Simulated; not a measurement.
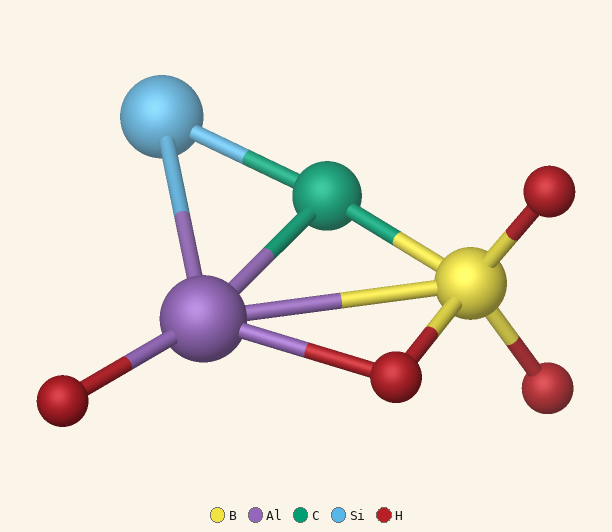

Computed geometry: PBE0-D4/def2-TZVP optimisation. No frequency run is at hand to confirm it as a minimum. Properties computed with RKS PBE0-D4/def2-TZVPP.

> Estimate the HOMO energy (Kohn–Sham orbital).

−6.87 eV.

> Give the LUMO energy (Kohn–Sham orbital) at this level.

−1.97 eV.

> Give the dispersion correction at this level.

−16.3 kJ/mol.

The PBE0-D4/def2-TZVPP run behind this (8 atoms in its input) took 2.8 s of wall time on 2 threads of Arm Neoverse V2. The host was shared, so the time is rough. The program was a development build.
